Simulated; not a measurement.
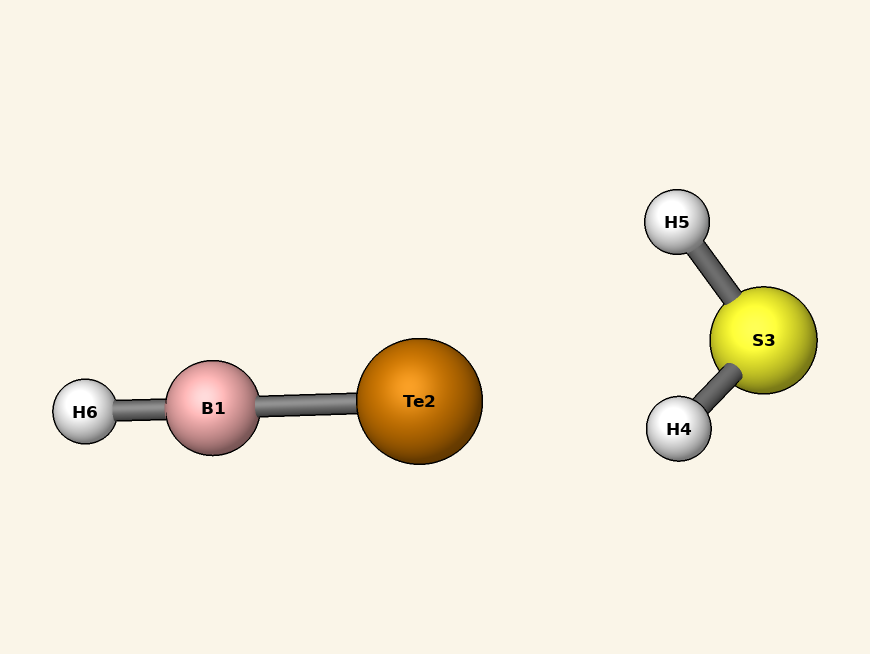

The questions are on Mulliken charges. The geometry was computed by an optimisation with PBE-D4/def2-SVP. No frequency run is at hand to confirm it as a minimum. Method: RKS PBE-D4/def2-SVP, core potentials on Te.

> Which atom carries the highest charge (most positive or least negative)?

H4, H5 (0.08 e).

> And the lowest?

S3 (−0.12 e).

Give the Mulliken charges atom by atom.

```json
{"atom": "B1", "value (e)": "−0.07"}
{"atom": "Te2", "value (e)": "−0.03"}
{"atom": "S3", "value (e)": "−0.12"}
{"atom": "H4", "value (e)": "0.08"}
{"atom": "H5", "value (e)": "0.08"}
{"atom": "H6", "value (e)": "0.06"}
```

Mulliken values depend strongly on the basis set and can even reverse the polarity of a bond.

Timing: the run behind this (6 atoms in its input) took 40 s of wall time on 2 threads of Arm Neoverse V2. The host was shared with other jobs. The program was a development build.
